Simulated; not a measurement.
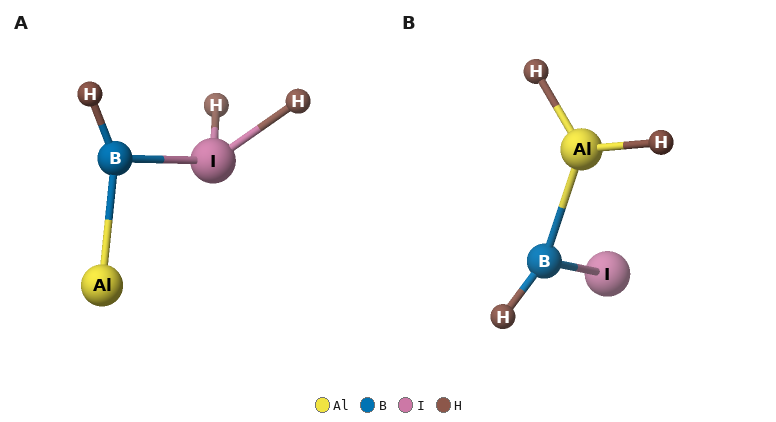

2 stationary structures of one formula. Geometries: PBE0-D4/def2-TZVP. Electronic energies: RHF-CCSD(T) (frozen core)/def2-TZVPP, without zero-point energy. No frequency run is at hand to confirm each as a minimum.

**Rank them by energy, lowest first.**

B is lowest (Cs); A lies 5.608 eV above it (Cs).

Give E(B) − E(A) in eV at these levels too: ωB97M-V/def2-TZVPP; PBE-D4/def2-TZVPP; RHF-CCSD(T) (frozen core)/def2-TZVPP; PBE0-D4/def2-TZVPP; B3LYP-D4/def2-TZVPP; r2SCAN-D4/def2-TZVPP; PBE0-D4/def2-TZVP.

| level | E(B) − E(A) (eV) |
| --- | --- |
| ωB97M-V/def2-TZVPP | −5.909 |
| PBE-D4/def2-TZVPP | −4.966 |
| RHF-CCSD(T) (frozen core)/def2-TZVPP | −5.608 |
| PBE0-D4/def2-TZVPP | −5.470 |
| B3LYP-D4/def2-TZVPP | −5.591 |
| r2SCAN-D4/def2-TZVPP | −5.495 |
| PBE0-D4/def2-TZVP | −5.482 |

Run times: 14 timed runs behind this (inputs of 6 atoms) took 1.1 to 48 s of wall time each (median 1.8 s), on 2 threads of Intel Xeon 6975P-C. The hosts were shared, and the program was a development build.
